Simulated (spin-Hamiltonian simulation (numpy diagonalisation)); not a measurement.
# Angular dependence of the EPR lines of a phosphorus-centred radical

Each point is a computed resonance of a phosphorus-centred radical at 34 GHz for one direction of the field in the zx plane. Spin S = 1/2; g = 2.0081; A⊥(³¹P) = 2464 MHz and A∥(³¹P) = 3213 MHz.

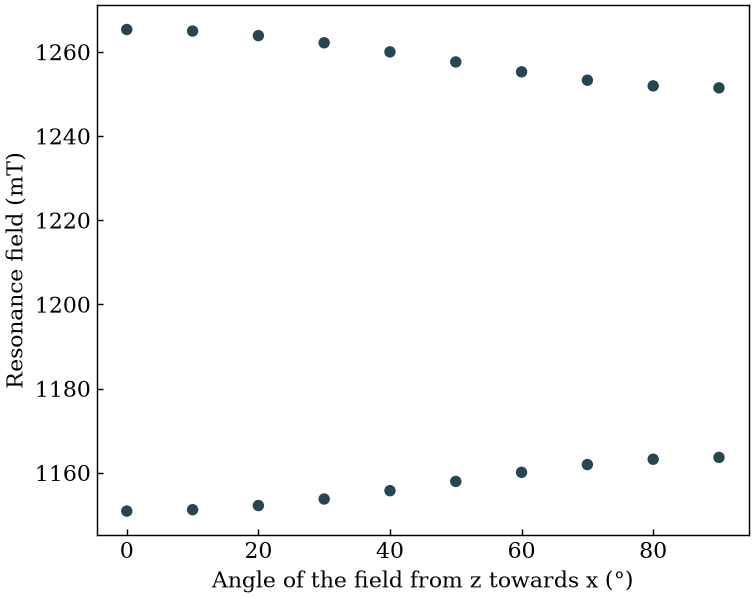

The ³¹P nucleus, with spin 1/2, splits the resonance into two. With the field along z the lines run from 1150.9 to 1265.3 mT, so |A| = g μ_B ΔB/h = 3220 MHz for a mean step of 114.46 mT. With the field along x the lines run from 1163.6 to 1251.5 mT, so |A| = g μ_B ΔB/h = 2470 MHz for a mean step of 87.83 mT.
